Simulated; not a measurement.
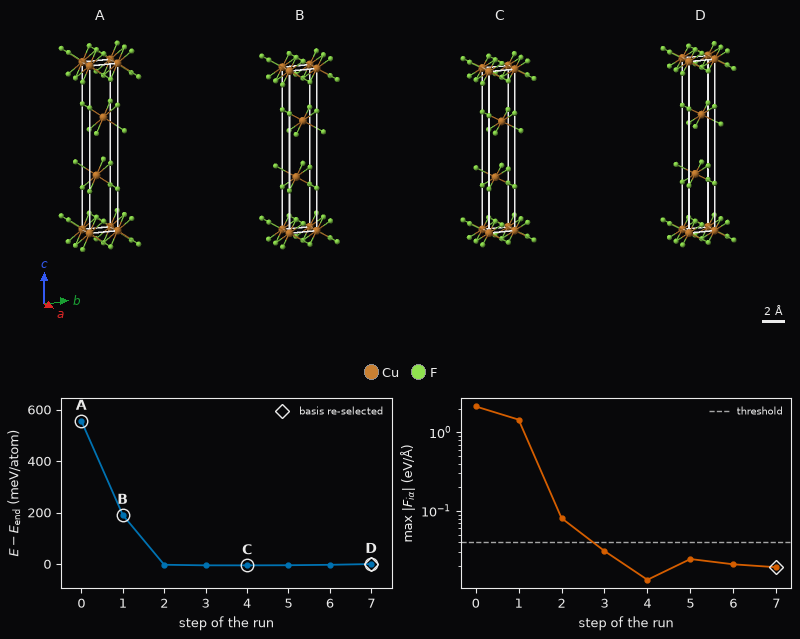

Frames of a relaxation of a crystal of CuF₂ (built on the cadmium chloride_166 type) (coarse preliminary run), marked on the history of the run. A ball-and-stick model of the conventional cell (3 times the calculation's cell), seen slightly off an axis. Lengths and directions refer to the drawn axes.

Case: cadmium chloride type (R-3m, No. 166).

All numbers below come from DFT PBE, scalar-relativistic, plane waves, PAW.

The input:
```yaml
crystal:
  lattice:
    - [1.7416604375, 1.0055481224, 5.2602600605]
    - [-1.7416604375, 1.0055481224, 5.2602600605]
    - [0.0, -2.0110962449, 5.2602600605]
  atoms:
    - { symbol: Cu, position: [0.0, 0.0, 0.0], spin: 0.7 }
    - { symbol: F, position: [0.75, 0.75, 0.75], spin: 0.21 }
    - { symbol: F, position: [0.25, 0.25, 0.25], spin: 0.21 }
basis:
  ecutwfc: 420
kpoints:
  mp_grid: { grid: [6, 6, 6] }
hamiltonian:
  xc: pbe
scf:
  occupations: { method: gaussian, width: 0.1 }
  lower_state_search: "off"
output:
  forces: true
  stress: true
  eigenvalues: true
  populations: true
magnetization:
  spin_polarized: true
relax:
  adjacent_minimum: "off"
  f_tol: 0.04
  max_steps: 70
  cell: { stress_tol: 0.4 }
```

Command:
```bash
dft run input.yaml --threads 1 --pin off --max-ram 2560MiB --backend cpu --events-out ev --progress --plain --runs-dir out
```

> Describe the path.

The largest moves relative to the cell, 0.42 Å, are those of F2 and F3. F2 goes along −c. Cu stays in place. The volume changes by −14.2 %, with a = b 3.483 → 3.188 Å (−8.5 %), c 15.781 → 16.156 Å (+2.4 %). Some distances before and after: Cu1–F2 2.403 → 2.061 Å. The space group stays R-3m (No. 166). The energy falls by 556 meV per atom in 6 accepted moves (7 points after the start). Largest force component: 2.1 eV/Å at the start, 0.019 eV/Å at the end. Pressure: −15.11 GPa at the start and −0.24 GPa at the end. At 1 point the geometry stayed and the basis and grid were re-selected for the new cell (energy shift of 3.0 meV per atom at most each time). From step 0 to 1: F atoms move most (0.19 Å), volume −7.8 %, energy −366 meV per atom. From step 1 to 4: F atoms move most (0.16 Å), volume −11.9 %, energy −196 meV per atom. From step 4 to 7: F atoms move most (0.05 Å), volume +5.6 %, energy +5.2 meV per atom.

Limits of the set-up: layers or molecules are held without a dispersion correction, so their spacing is unreliable.

Run time: the PBE cell relaxation behind this (3 atoms in its input) took 54 s on one thread of Intel Xeon Platinum 8259CL (Skylake/Cascade Lake), with a peak memory of 0.42 GiB. The host was shared with other jobs. The program was a development build.
